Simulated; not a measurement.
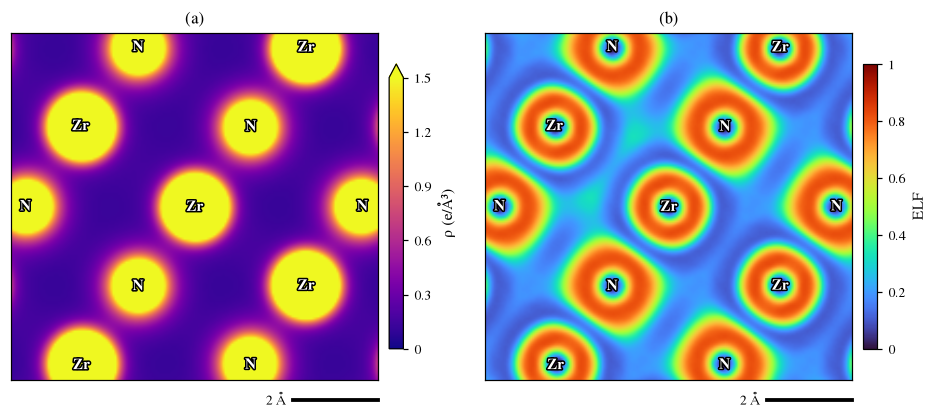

The picture shows: Zr₁₆N₁₅ (cell with a defect). (a) valence charge density (pseudo); (b) ELF on the (010) plane of the calculation cell.

Computed without spin polarisation.

Method: DFT PBE, scalar-relativistic, plane waves, PAW.

In a PAW calculation such maps are meaningful between the atoms, not at the nuclei.

**Read the bonding off the picture.**

- Atoms in the plane: Zr and N.
- Zr–N (2.29 Å): ρ is about 0.46 e/Å³ halfway; the ELF peaks at about 0.80 in the valence shell of N, 0.7 Å from its nucleus, and drops to about 0.15 between the two atoms; no shared electron pair shows on this line.
- Between the atoms the lowest density in this plane is 0.12 e/Å³.
- The features right at Zr lie inside the PAW spheres, where the map follows smoothed inner orbitals and isn't to be read closely.

Time and hardware: the PBE cell relaxation behind this (31 atoms in its input) took 58 s of wall time on 4 threads of Intel Xeon 6975P-C (Granite Rapids), with a peak memory of 2 GiB. The host was shared with other jobs. The program was a development build.
